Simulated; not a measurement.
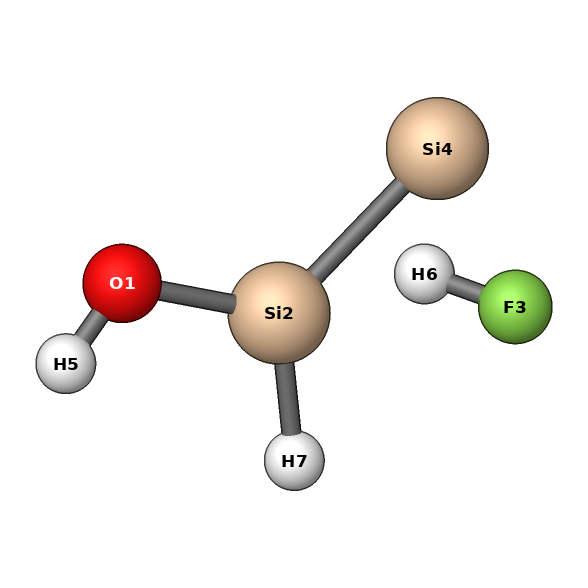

The questions are on Mulliken charges. The computed structure is the end point of a PBE-D4/def2-SVP optimisation. No frequency run is at hand to confirm it as a minimum. Level of theory: RKS PBE-D4/def2-SVP.

Question: Which atom carries the highest charge (most positive or least negative)?

Answer: H5, H6 (0.20 e).

Question: And the lowest?

Answer: O1 (−0.34 e).

List the Mulliken charges.

```tsv
atom	value (e)
O1	−0.34
Si2	0.13
F3	−0.15
Si4	0.01
H5	0.20
H6	0.20
H7	−0.05
```

Mulliken values depend strongly on the basis set and can even reverse the polarity of a bond.

Run time: the run behind this (7 atoms in its input) took 30 s of wall time on 2 threads of Arm Neoverse V2. The host was shared with other jobs. The program was a development build.
